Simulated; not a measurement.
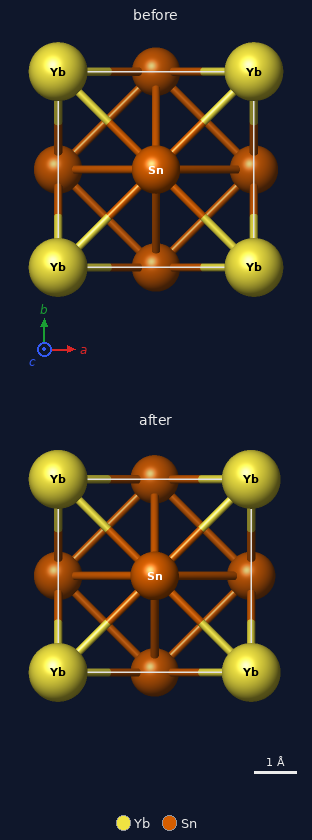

The structure of crystalline YbSn$_{3}$ (a generated structure, set up in Pm-3m) before (top) and after (bottom) a relaxation, at one scale.

Style: ball-and-stick. Shown: the cell of the calculation, along the c axis.

The calculation used DFT PBEsol, scalar-relativistic, plane waves, PAW. Settings: plane-wave cutoff 420 eV; k-point mesh 8 × 8 × 8; occupations gaussian; smearing width 0.05 eV; no spin polarisation; cell and atoms relaxed; force threshold 0.005 eV/Å; at most 80 steps.

Q: Describe what moved and what it gained.

A: No atom moves by more than 0.005 Å relative to the cell. The volume changes by −4.1 %, with a = b = c 4.699 → 4.633 Å (−1.4 %). Some distances before and after: Sn–Yb 3.322 → 3.276 Å, Sn–Sn 3.322 → 3.276 Å. The space group stays Pm-3m (No. 221). The energy falls by 7.6 meV per atom in 3 accepted moves (4 points after the start). All forces vanish by symmetry, so only the cell relaxes. The pressure goes from −2.18 to 0.00 GPa. The SCF was repeated once at an unchanged geometry on a basis and grid sized afresh for the cell, which shifted the energy by 0.3 meV per atom at most.

Limits of the set-up: 4f states are treated without a Hubbard U.

Time and hardware: the PBEsol cell relaxation behind this (4 atoms in its input) took 5.5 s of wall time on 8 threads of Arm Neoverse V2, with a peak memory of 0.61 GiB. Command: `dft run input.yaml --threads 8 --pin off --max-ram 14336MiB --backend cpu --events-out ev --progress --plain --runs-dir out`. The host was shared, and the program was a development build.
